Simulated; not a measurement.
**TiSn3O8: single-point calculation**

The run: single-point calculation of TiSn3O8 (Immm, 12 atoms in the cell). Method and program: DFT, PBE, plane waves, PAW, no spin polarisation.

The structure was made by a generator, so it may or may not be a known phase. Figures and captions count atoms from 1; the log counts them from 0 in places.

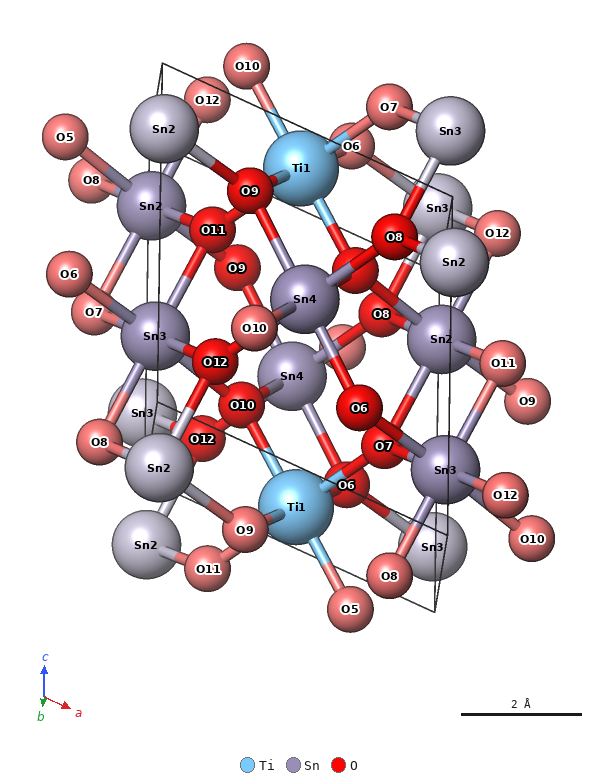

The structure (ball-and-stick view of the cell of the calculation, seen at an oblique angle; neighbours outside the cell are drawn fainter; atoms are numbered from 1 in the order of the input).

**Input file**
```yaml
crystal:
  lattice:
    - [-3.177290504, 3.3784976207, 3.3837916682]
    - [3.177290504, -3.3784976207, 3.3837916682]
    - [3.177290504, 3.3784976207, -3.3837916682]
  atoms:
    - { symbol: Ti, position: [0.5, 0.5, 0.0] }
    - { symbol: Sn, position: [0.0, 0.7488107527, 0.7488107527] }
    - { symbol: Sn, position: [0.0, 0.2511892473, 0.2511892473] }
    - { symbol: Sn, position: [0.5, 0.0, 0.5] }
    - { symbol: O, position: [0.6894512033, 0.451669028, 0.7622178247] }
    - { symbol: O, position: [0.6894512033, 0.9272333786, 0.2377821753] }
    - { symbol: O, position: [0.799750603, 0.5, 0.299750603] }
    - { symbol: O, position: [0.8039758871, 0.0, 0.8039758871] }
    - { symbol: O, position: [0.3105487967, 0.0727666214, 0.7622178247] }
    - { symbol: O, position: [0.3105487967, 0.548330972, 0.2377821753] }
    - { symbol: O, position: [0.200249397, 0.5, 0.700249397] }
    - { symbol: O, position: [0.1960241129, 0.0, 0.1960241129] }
basis:
  ecutwfc: 420
kpoints:
  mp_grid: { grid: [6, 6, 6] }
hamiltonian:
  xc: pbe
scf:
  occupations: { method: fixed }
  initial_density: { chi_scale: 0.3 }
output:
  forces: true
  eigenvalues: true
  stress: true
```

Run as:
```bash
dft run input.yaml --threads 4 --pin off --max-ram 8192MiB --backend cpu --events-out ev --progress --plain --runs-dir out
```

**The program's output**
```
Engine: dft, aarch64-unknown-linux-gnu
Pseudopotentials: kind: paw
Pseudopotential: Ti, paw, valence charge 12, recommended cutoff 420 eV (normal), Ti.paw
Pseudopotential: Sn, paw, valence charge 14, recommended cutoff 420 eV (normal), Sn.paw
Pseudopotential: O, paw, valence charge 6, recommended cutoff 420 eV (normal), O.paw
Functional definition: PBE
  parameter kappa = 0.804
  parameter beta = 0.06672455060314922
  exchange = pbe_x(kappa = kappa, mu = beta*pi^2/3)
  correlation = pbe_c(beta = beta)
Crystal: 12 atoms, lattice volume = 145.293 Å³
Basis set: ecut = 420 eV, 2859 PW (Γ), exchange–correlation on 80×80×80 points (8 copies of the dense FFT grid, shifted against one another)
Bands: 63, of which v1, the nominal top of the filled ones, is band 51 counted from 1 (50 counted from 0)
Symmetry: 8 space group operations
Space group: Immm (ITA 71), of the structure as read, at distance tolerance 5.3e-5 Å
k-points: 46 of 216
Non-local potential: Ti, projectors of the file, l = 0: 3, l = 1: 2, l = 2: 3, l = 3: 1
Non-local potential: Sn, projectors of the file, l = 0: 2, l = 1: 2, l = 2: 2, l = 3: 2
Non-local potential: O, projectors of the file, l = 0: 2, l = 1: 2, l = 2: 1
PAW form: soft (Blöchl's): semilocal exchange-correlation on the pseudo side does not see the compensation charge
PAW one-centre angular grid: Ti, 590 points (default); XC on 64 Gauss nodes
PAW one-centre angular grid: Sn, 590 points (default); XC on 64 Gauss nodes
PAW one-centre angular grid: O, 110 points (default); XC on 64 Gauss nodes
Initial density: superposition of atomic densities (chi_scale 0.3, normalization cell, long waves kept (reshape's long-wave potential 0.01 eV rms))
Initial wavefunctions: pseudopotential atomic-orbital guess
Functional: x = pbe(κ = 0.804, μ = 0.2195149727645171), c = pbe(β = 0.06672455060314922)
SCF iter   1: F=—  HF=-25181.182770 eV  |F-HF|=—  |Δ(HF+E_count)|=         —  Δρ=5.53e-1  dr2=6.11e2  ethr=3.10e-3  ⟨swp⟩=4.0  Hψ=11075  notcnv=0  defer=403
preconditioner: auto → Resta (q_TF=auto, 2.572 Å⁻¹)  ε∞=3.9  [insulator: Δε(μ)=0.005 eV  Ē_g=17.505 eV  n_scr=42 (ndim 8)  ℏωp=29.9 eV  f_vac=0.000  ε∞_Penn≈3.9]
SCF iter   2: F=—  HF=-25178.759538 eV  |F-HF|=—  |Δ(HF+E_count)|=    2.42e0  Δρ=3.13e-1  dr2=1.41e2  ethr=3.10e-3  ⟨swp⟩=4.8  Hψ=7799  notcnv=0  defer=448
SCF iter   3: F=—  HF=-25135.780795 eV  |F-HF|=—  |Δ(HF+E_count)|=    4.30e1  Δρ=1.64e-1  dr2=5.06e1  ethr=3.10e-3  ⟨swp⟩=3.8  Hψ=8060  notcnv=0  defer=307
automatic band count: iteration 3 solves 60 bands in place of 63: the levels show a gap, and the empty bands left out lie too high to hold charge; the band table lists the bands solved (type scf.n_extra_bands for more)
SCF iter   4: F=—  HF=-25117.214222 eV  |F-HF|=—  |Δ(HF+E_count)|=    1.86e1  Δρ=6.22e-2  dr2=7.06e0  ethr=3.10e-3  ⟨swp⟩=5.4  Hψ=11577  notcnv=0  defer=269
automatic band count: iteration 4 solves 59 bands in place of 60: the levels show a gap, and the empty bands left out lie too high to hold charge; the band table lists the bands solved (type scf.n_extra_bands for more)
SCF iter   5: F=—  HF=-25115.447570 eV  |F-HF|=—  |Δ(HF+E_count)|=    1.77e0  Δρ=1.97e-2  dr2=7.39e-1  ethr=3.10e-3  ⟨swp⟩=4.9  Hψ=8940  notcnv=0  defer=224
SCF iter   6: F=—  HF=-25115.385065 eV  |F-HF|=—  |Δ(HF+E_count)|=   6.25e-2  Δρ=1.35e-2  dr2=3.60e-1  ethr=7.25e-4  ⟨swp⟩=2.3  Hψ=3831  notcnv=0  defer=234
SCF iter   7: F=—  HF=-25115.330665 eV  |F-HF|=—  |Δ(HF+E_count)|=   5.44e-2  Δρ=6.96e-3  dr2=8.61e-2  ethr=3.53e-4  ⟨swp⟩=3.1  Hψ=3733  notcnv=0  defer=226
SCF iter   8: F=—  HF=-25115.316483 eV  |F-HF|=—  |Δ(HF+E_count)|=   1.42e-2  Δρ=1.70e-3  dr2=3.14e-3  ethr=8.44e-5  ⟨swp⟩=3.6  Hψ=5304  notcnv=0  defer=265
SCF iter   9: F=—  HF=-25115.316045 eV  |F-HF|=—  |Δ(HF+E_count)|=   4.38e-4  Δρ=5.66e-4  dr2=4.35e-4  ethr=3.08e-6  ⟨swp⟩=2.7  Hψ=5077  notcnv=0  defer=276
SCF iter  10: F=—  HF=-25115.316188 eV  |F-HF|=—  |Δ(HF+E_count)|=   1.44e-4  Δρ=6.90e-4  dr2=9.88e-4  ethr=4.27e-7  ⟨swp⟩=2.3  Hψ=5005  notcnv=0  defer=276  recentre
SCF iter  11: F=—  HF=-25115.316024 eV  |F-HF|=—  |Δ(HF+E_count)|=   1.65e-4  Δρ=6.90e-5  dr2=5.30e-6  ethr=4.27e-7  ⟨swp⟩=2.3  Hψ=4989  notcnv=0  defer=271
SCF iter  12: F=—  HF=-25115.316087 eV  |F-HF|=—  |Δ(HF+E_count)|=   6.33e-5  Δρ=1.46e-5  dr2=2.63e-7  ethr=5.20e-9  ⟨swp⟩=2.0  Hψ=5048  notcnv=0  defer=216
SCF iter  13: F=-25115.316087 eV  HF=-25115.316087 eV  |F-HF|=9.62e-9  |Δ(HF+E_count)|=   1.72e-7  Δρ=2.84e-6  dr2=1.25e-8  ethr=9.80e-11  ⟨swp⟩=19.2  Hψ=16552  notcnv=0
SCF 1 converged in 13 iterations: F = -25115.316087 eV  dr2 = 1.25e-8
  greatest PAW one-centre occupation: 0.999 electrons in one spin orbital (limit 2), on the Ti atom at site 0 (counted from 0), in its partial waves of l = 0
```

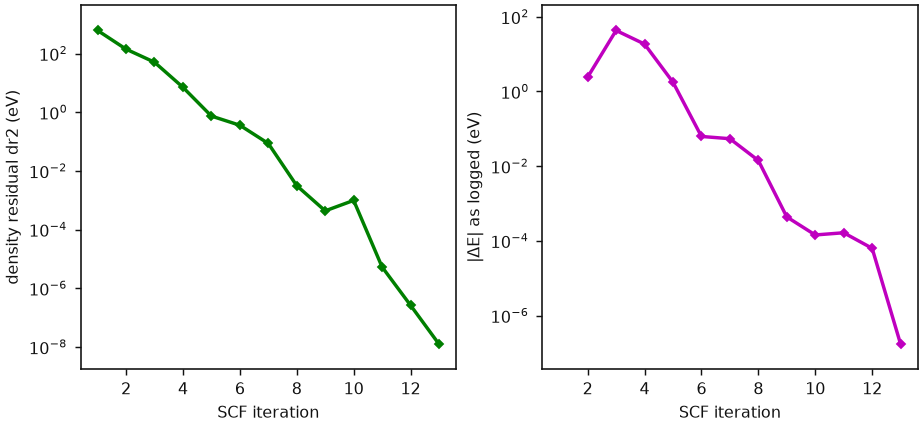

Convergence of the self-consistent field: density residual dr2 and size of the energy change against the SCF iteration. The residual comes down, with one marked jump up, by a factor of about 2.5, at step 10.

```
SCF converged after 13 iterations
Free energy (F): -25115.316087 eV
Harris-Foulkes:  -25115.316087 eV  (|F-HF|=9.62e-9)
Internal energy: -25115.316087 eV  (E = F + TS)
E sigma→0 (E₀):  -25115.316087 eV
Fermi energy:    8.768890 eV
--- Per-component energies (eV) ---
  E_band       = -436.185742
  E_kinetic    = 2238.134120
  E_local      = -6006.256308  (includes V_loc(G=0)·N_el)
  E_nonlocal   = 298.773085
  E_hartree    = 2878.910045
  E_xc         = -1825.857369
  E_vxc        = -1153.957421  (∫ρ·V_xc dr)
  E_paw        = -14752.863356  (= ΣΔE_a)
  E_vpaw       = -1570.717215  (= ΣTr[D̂ρ^β])
  E_aug_tail   = 0.019940  (compensation charges beyond the density's cutoff)
  E_ewald      = -7946.176244
  E_smearing   = -0.000000  (= −TS)
  E_closure    = 0.000000  (closes the sum)
  Σ components = -25115.316087   (vs F -25115.316087, Δ=0.00e0)
--- Forces (eV/Å), atoms counted from 1 ---
  atom   1  Ti     0.00000000     0.00000000     0.00000000
  atom   2  Sn     0.00039338    -0.00000000     0.00000000
  atom   3  Sn    -0.00039338     0.00000000     0.00000000
  atom   4  Sn     0.00000000     0.00000000     0.00000000
  atom   5  O      0.00009657     0.00000000    -0.00044303
  atom   6  O     -0.00009657     0.00000000    -0.00044303
  atom   7  O      0.00000000     0.00048679     0.00000000
  atom   8  O      0.00000000     0.00042593    -0.00000000
  atom   9  O      0.00009657     0.00000000     0.00044303
  atom  10  O     -0.00009657    -0.00000000     0.00044303
  atom  11  O      0.00000000    -0.00048679    -0.00000000
  atom  12  O      0.00000000    -0.00042593     0.00000000
  max |Σ_I F_I| component: 8.67e-18 eV/Å
--- Stress (GPa, compression-positive) ---
       -0.002964       0.000000       0.000000
        0.000000       0.000134      -0.000000
        0.000000      -0.000000       0.005052
  P = ⅓ Tr σ = 0.0007 GPa (0.007 kbar)
--- Band table (eV; the first three rows and the last of 46) ---
  k-point 0: bands = ["-48.1964", "-24.4826", "-24.4307", "-24.3349", "-12.2403", "-12.1746", "-11.8067", "-11.6713", "-11.6453", "-11.4322", "-11.4310", "-11.4140", "-11.3524", "-11.3413", "-11.3060", "-11.2789", "-11.2668", "-11.2393", "-11.2163", "-9.8183", "-8.4247", "-8.2376", "-7.8868", "-7.8240", "-7.5273", "-6.9122", "-6.8373", "0.6311", "1.2311", "2.7922", "3.6211", "4.4883", "5.0515", "5.1088", "5.2308", "5.2972", "5.3149", "5.3471", "6.2714", "6.5533", "6.9648", "7.0721", "7.2156", "7.4131", "7.7547", "7.7902", "7.9469", "8.0131", "8.1011", "8.1167", "8.7689", "10.4915", "11.0143", "11.6629", "11.6862", "13.5152", "13.7408", "14.2143", "14.7971"]
  k-point 1: bands = ["-48.1964", "-24.4828", "-24.4307", "-24.3349", "-12.2482", "-12.1042", "-11.8027", "-11.6695", "-11.6636", "-11.4883", "-11.4245", "-11.4106", "-11.3516", "-11.3331", "-11.3113", "-11.2794", "-11.2683", "-11.2462", "-11.2381", "-9.7368", "-8.4996", "-8.1161", "-7.9609", "-7.8540", "-7.4589", "-7.1189", "-6.7745", "0.8062", "1.3598", "2.9502", "3.8429", "4.4777", "4.6639", "4.9205", "5.0493", "5.4132", "5.5189", "5.7117", "6.2004", "6.3686", "6.8545", "6.8606", "6.9790", "7.3191", "7.7081", "7.7116", "7.8717", "7.9514", "8.0275", "8.0648", "8.6620", "10.9981", "11.2128", "11.6463", "11.6959", "13.4977", "14.0371", "14.0880", "14.7483"]
  k-point 2: bands = ["-48.1964", "-24.4832", "-24.4308", "-24.3350", "-12.2094", "-11.9720", "-11.7947", "-11.7504", "-11.7241", "-11.5398", "-11.4108", "-11.3957", "-11.3476", "-11.3223", "-11.3140", "-11.2843", "-11.2797", "-11.2723", "-11.2645", "-9.4970", "-8.6986", "-8.0682", "-7.9448", "-7.8859", "-7.3628", "-7.3548", "-6.8080", "1.2594", "1.6565", "3.2265", "3.9715", "4.3610", "4.4969", "4.7665", "5.0902", "5.3477", "5.7664", "5.8450", "5.9734", "6.1583", "6.3788", "6.6378", "6.8622", "7.1945", "7.4645", "7.5507", "7.7241", "7.7642", "7.9822", "8.1142", "8.4195", "11.1464", "11.5518", "11.6904", "12.3965", "13.6168", "13.8345", "14.4750", "14.6135"]
  k-point 45: bands = ["-48.1964", "-24.4827", "-24.4308", "-24.3350", "-12.1640", "-12.1171", "-11.9355", "-11.8002", "-11.6328", "-11.4522", "-11.4328", "-11.4017", "-11.3397", "-11.3393", "-11.3041", "-11.2841", "-11.2721", "-11.2398", "-11.2214", "-8.8446", "-8.4379", "-8.3397", "-7.9982", "-7.9836", "-7.9625", "-7.4522", "-6.7703", "1.8889", "2.1903", "2.5366", "4.2444", "4.4116", "5.0718", "5.0898", "5.1987", "5.2590", "5.4671", "5.5224", "5.9339", "6.6269", "6.6486", "6.8353", "6.9054", "6.9999", "7.2170", "7.2430", "7.2568", "7.5287", "7.5626", "7.6150", "7.9410", "10.6132", "11.8979", "11.9645", "11.9723", "14.1015", "14.2667", "14.4764", "14.7291"]
```

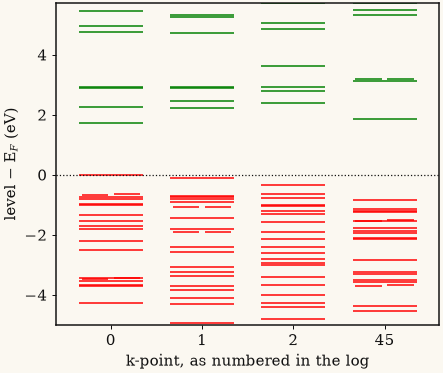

Kohn–Sham levels near the Fermi level (dotted) at the few k-points that the log prints; levels within 0.02 eV of each other stand side by side. Among these points the highest filled and lowest empty levels are 1.72 eV apart, which is the gap on the mesh.

**Results in brief**

```json
{"quantity": "outcome", "value": "converged"}
{"quantity": "space group (tolerance 0.01 Å)", "value": "Immm (71)"}
{"quantity": "electrons treated", "value": "102"}
{"quantity": "free energy", "value": "−25115.3161 eV"}
{"quantity": "Fermi energy", "value": "8.769 eV"}
{"quantity": "gap on the k-point mesh", "value": "1.72 eV"}
{"quantity": "pressure", "value": "0.00 GPa"}
{"quantity": "largest force (length of the vector)", "value": "under 0.001 eV/Å"}
{"quantity": "hardware", "value": "4 threads of Arm Neoverse V2, 64 GiB of memory available, shared host"}
{"quantity": "wall time", "value": "10 s (CPU time 40 s)"}
{"quantity": "peak memory", "value": "0.71 GiB"}
```

**Notes**

Settings chosen away from the usual ones: scf.initial_density.chi_scale set to 0.3.
